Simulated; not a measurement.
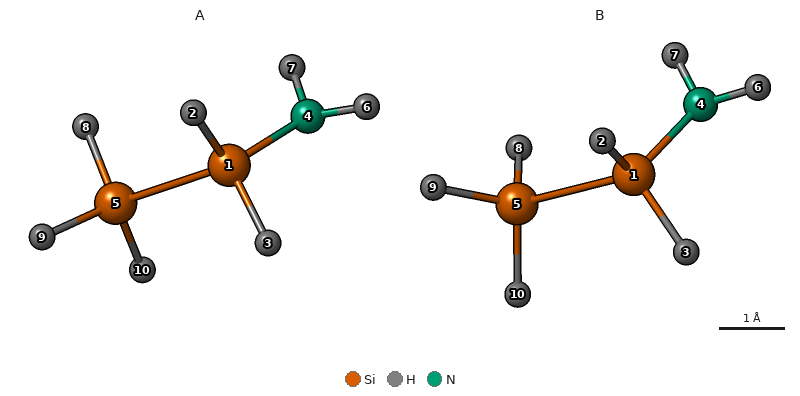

Two geometries of Si2NH7, drawn at one scale. One is the start of a relaxation, the other its converged end. A ball-and-stick model, seen from a free direction.

Computed with an electronic-structure code, RKS PBE0-D4/def2-TZVP. (force threshold 0.005 eV/Å; at most 200 steps)

> Which geometry has the lower energy?

Structure A is the relaxed one. It is one of the separated products of a reaction. After 17 accepted moves (20 points after the start) the energy has fallen by 0.045 eV. The largest force component goes from 0.48 to 0.0013 eV/Å. The line search rejected the trial steps at points 5, 11, 14 of the run. The largest move after the best rigid fit is that of H9, 0.79 Å. By element the largest moves are H 0.79 Å, N 0.23 Å, Si 0.16 Å. Near-neighbour distances that change, for instance: Si1–N4 1.732 → 1.725 Å, Si1–Si5 2.335 → 2.341 Å, Si5–H8 1.496 → 1.491 Å. Bond angles that change, for instance: H3–Si1–Si5 112.7° → 110.7°. Groups turn about Si1–Si5 by about 45°.

Time and hardware: the PBE0-D4/def2-TZVP relaxation behind this (10 atoms in its input) took 20 s of wall time on 8 threads of Arm Neoverse V1. The command was `dft run in.yaml --threads 8 --pin off --events-out ev --progress --plain --max-ram 19148MiB`. The host was shared with other jobs. The program was a development build.
